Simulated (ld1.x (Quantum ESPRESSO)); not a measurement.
# Pseudopotential generation for Rn (part 2 of 2)

Continued. System: radon (Rn, Z = 86), core [Xe] 4f14, reference valence 5d10 6s2 6p5.5 (an ion of charge +0.5), valence charge 18. Method: TM potential, PBE, scalar-relativistic, made with ld1.x (Quantum ESPRESSO) 7.5.

### Output of the test run (extracts), continued
```
     ---------------------- Testing the pseudopotential ----------------------

     Rn
     scalar relativistic calculation

     atomic number is 86.00   valence charge is 18.00
     dft =PBE   lsd =0 sic =0 latt =0  beta=0.20 tr2=1.0E-14
     mesh =1285 r(mesh) =  99.05277 xmin = -7.00 dx = 0.01250

     n l     nl             e AE (Ry)        e PS (Ry)    De AE-PS (Ry)
     3 2     5D   1(10.00)       -4.20526       -4.21359        0.00832  !
     1 0     6S   1( 1.00)       -2.33406       -2.33623        0.00217
     2 1     6P   1( 6.00)       -1.22321       -1.22352        0.00031

     eps = 9.0E-15  iter = 27

     Etot =  -47111.238833 Ry,  -23555.619416 Ha, -640981.058205 eV
     Etotps =  -216.358336 Ry,    -108.179168 Ha,   -2943.705123 eV
     dEtot_ae =       1.607963 Ry
     dEtot_ps =       1.609384 Ry,   Delta E=      -0.001421 Ry

     Ekin =     106.204176 Ry,      53.102088 Ha,    1444.981423 eV
     Encl =    -480.384550 Ry,    -240.192275 Ha,   -6535.964770 eV
     Ehrt =     170.635037 Ry,      85.317519 Ha,    2321.607951 eV
     Ecxc =     -20.202357 Ry,     -10.101179 Ha,    -274.867073 eV
     Epseu=       7.389359 Ry,       3.694679 Ha,     100.537346 eV

     ---------------------- End of pseudopotential test ----------------------

     ---------------------- Testing the pseudopotential ----------------------

     Rn
     scalar relativistic calculation

     atomic number is 86.00   valence charge is 18.00
     dft =PBE   lsd =0 sic =0 latt =0  beta=0.20 tr2=1.0E-14
     mesh =1285 r(mesh) =  99.05277 xmin = -7.00 dx = 0.01250

     n l     nl             e AE (Ry)        e PS (Ry)    De AE-PS (Ry)
     3 2     5D   1(10.00)       -6.57232       -8.43297        1.86065  !
     1 0     6S   1( 2.00)       -4.55063       -6.24700        1.69637  !
     2 1     6P   1( 2.00)       -3.28650       -3.38456        0.09806  !

     eps = 4.5E-15  iter = 60

     Etot =  -47105.748389 Ry,  -23552.874195 Ha, -640906.356915 eV
     Etotps =  -209.510652 Ry,    -104.755326 Ha,   -2850.537641 eV
     dEtot_ae =       7.098407 Ry
     dEtot_ps =       8.457068 Ry,   Delta E=      -1.358661 Ry

     Ekin =      95.963161 Ry,      47.981580 Ha,    1305.645319 eV
     Encl =    -404.482603 Ry,    -202.241301 Ha,   -5503.266163 eV
     Ehrt =     110.915791 Ry,      55.457895 Ha,    1509.086208 eV
     Ecxc =     -16.745191 Ry,      -8.372595 Ha,    -227.829924 eV
     Epseu=       4.838189 Ry,       2.419095 Ha,      65.826920 eV

     ---------------------- End of pseudopotential test ----------------------

     ---------------------- Testing the pseudopotential ----------------------

     Rn
     scalar relativistic calculation

     atomic number is 86.00   valence charge is 18.00
     dft =PBE   lsd =0 sic =0 latt =0  beta=0.20 tr2=1.0E-14
     mesh =1285 r(mesh) =  99.05277 xmin = -7.00 dx = 0.01250

     n l     nl             e AE (Ry)        e PS (Ry)    De AE-PS (Ry)
     3 2     5D   1(10.00)       -5.68669       -5.67811       -0.00858  !
     1 0     6S   1( 2.00)       -3.74482       -3.74477       -0.00005
     2 1     6P   1( 3.00)       -2.54157       -2.54157       -0.00000

     eps = 8.3E-15  iter = 30

     Etot =  -47108.658010 Ry,  -23554.329005 Ha, -640945.944313 eV
     Etotps =  -213.776106 Ry,    -106.888053 Ha,   -2908.572099 eV
     dEtot_ae =       4.188787 Ry
     dEtot_ps =       4.191614 Ry,   Delta E=      -0.002827 Ry

     Ekin =     104.613702 Ry,      52.306851 Ha,    1423.341920 eV
     Encl =    -454.285019 Ry,    -227.142510 Ha,   -6180.862565 eV
     Ehrt =     147.588141 Ry,      73.794070 Ha,    2008.038951 eV
     Ecxc =     -18.988229 Ry,      -9.494115 Ha,    -258.348022 eV
     Epseu=       7.295300 Ry,       3.647650 Ha,      99.257618 eV

     ---------------------- End of pseudopotential test ----------------------

     ---------------------- Testing the pseudopotential ----------------------

     Rn
     scalar relativistic calculation

     atomic number is 86.00   valence charge is 18.00
     dft =PBE   lsd =0 sic =0 latt =0  beta=0.20 tr2=1.0E-14
     mesh =1285 r(mesh) =  99.05277 xmin = -7.00 dx = 0.01250

     n l     nl             e AE (Ry)        e PS (Ry)    De AE-PS (Ry)
     3 2     5D   1( 9.00)       -4.45211       -9.88292        5.43081  !
     1 0     6S   1( 2.00)       -2.41990       -7.37104        4.95114  !
     2 1     6P   1( 6.00)       -1.26503       -1.26503        0.00000

     eps = 8.9E-15  iter = 56

     Etot =  -47109.288743 Ry,  -23554.644371 Ha, -640954.525874 eV
     Etotps =  -201.177933 Ry,    -100.588966 Ha,   -2737.165216 eV
     dEtot_ae =       3.558054 Ry
     dEtot_ps =      16.789788 Ry,   Delta E=     -13.231734 Ry

     Ekin =      88.360747 Ry,      44.180374 Ha,    1202.209210 eV
     Encl =    -374.212262 Ry,    -187.106131 Ha,   -5091.417194 eV
     Ehrt =      94.410563 Ry,      47.205281 Ha,    1284.521143 eV
     Ecxc =     -15.153714 Ry,      -7.576857 Ha,    -206.176776 eV
     Epseu=       5.416733 Ry,       2.708366 Ha,      73.698401 eV

     ---------------------- End of pseudopotential test ----------------------
```

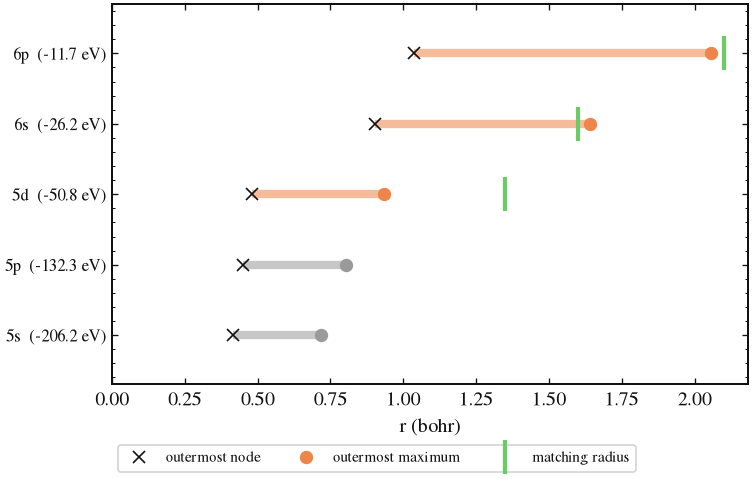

Figure 1. Outer shells of the all-electron reference atom: each bar runs from the outermost node (or the nucleus) to the outermost maximum of u(r); the tick is the radius chosen for the pseudo-wave. Shells without a tick have no pseudo-wave of their own. Levels, nodes and maxima are from ld1.x, scalar-relativistic.

- Radii against the shells: 5d: 1.35 bohr, outside the maximum; 6s: 1.60 bohr, between node and maximum; 6p: 2.10 bohr, outside the maximum.

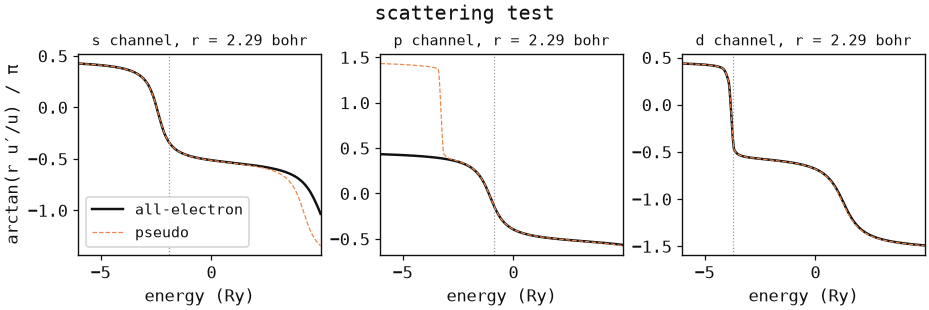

Figure 2. Unwrapped phase arctan(r u′/u) in units of π against energy, all-electron (solid) and pseudo (dashed); the pseudo phase is matched to the all-electron one at the reference energy. Here u = r R(r). A near-vertical step is a level narrower than the spacing of the points behind the curves. The dotted line marks the reference energy of the channel.

- Ghost states: Going away from the reference energies, the phases part by more than π/2 in: p at about -3.3 Ry (below its reference energy, pseudo phase higher, at the flagged ghost). Such a step is either a state that only one of the two atoms has or an ordinary level shifted in energy. The separate test gives: ghost states below the valence levels: s at -134.5 eV, p at -43.5 eV. The other bound ghosts lie below the range of the plot.
- Range over which the phases agree within 0.05 rad: s: up to about 2.5 Ry; p: from about -3.0 Ry upwards; d: over the whole range drawn.

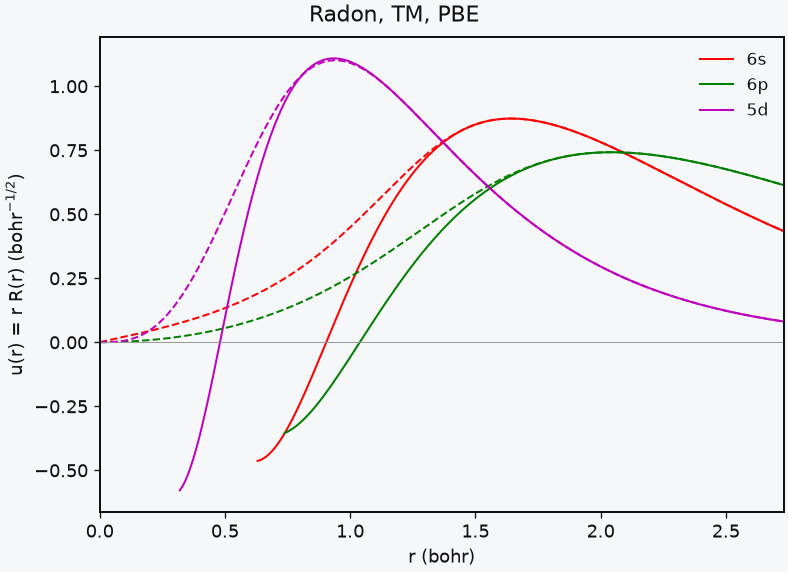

Figure 3. All-electron valence functions (solid) with their pseudo partners (dashed). The innermost oscillations of some all-electron curves aren't drawn. Reference configuration 5d10 6s2 6p5.5.

- Matching radii: 6s at 1.60 bohr; 6p at 2.10 bohr; 5d at 1.35 bohr. The curves merge smoothly, so the plot gives these only roughly.
- Nodes of the pseudo-waves: 6s has no node; 6p has no node; 5d has no node.
- Cutoffs needed: 70 Ry (loose) and 120 Ry (tight), as the cutoffs, on a coarse ladder, from which the occupation-weighted sum of valence levels, in a spherical-Bessel basis at the reference potential, stays within 10 and 1 mRy of its value at 400 Ry. The potential isn't sound: its ghost test gives ghost states below the valence levels: s at -134.5 eV, p at -43.5 eV.

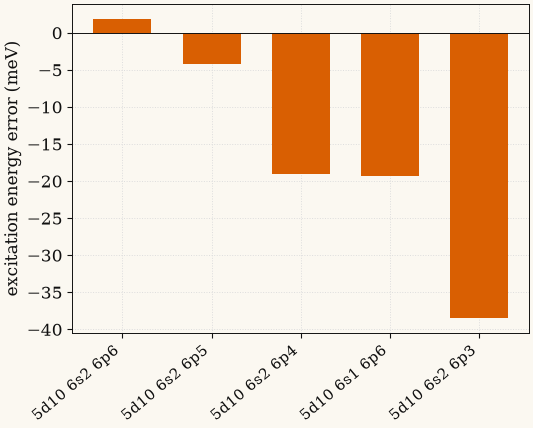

Figure 4. Errors, all-electron minus pseudo, of the energies of valence configurations relative to the unpolarised reference 5d10 6s2 6p5.5. Not all tests gave a result: 2 of 7 tests not solved.

- Worst configuration: 5d10 6s2 6p3 (charge +3): the error is -38 meV on an all-electron energy of +56.99 eV relative to the reference, or 0.067 %.
- Configurations within 10 meV and within 50 meV: 2 and 5 of 5.

### Summary

- outcome: generated, with a ghost state
- cutoffs needed: 70 Ry and 120 Ry (the cutoffs, on a coarse ladder, from which the occupation-weighted sum of valence levels, in a spherical-Bessel basis at the reference potential, stays within 10 and 1 mRy of its value at 400 Ry); ghost states and empty shells don't enter this sum
- ghost test: ghost states below the valence levels: s at -134.5 eV, p at -43.5 eV (spherical-Bessel basis up to 400 Ry, 20 bohr box)
- configuration tests: 2 of 7 tests not solved
- largest excitation error among the tests solved: -38 meV (all-electron minus pseudo) for 5d10 6s2 6p3
- range over which the phases arctan(r u′/u) at the test radius agree within 0.05 rad (a looser test near the poles than one of phase shifts): s: up to about 2.5 Ry; p: from about -3.0 Ry upwards; d: over the whole range computed
- wall time: 2.4 s

### Remarks

The potential has a bound ghost state, so it can't be used as it stands.
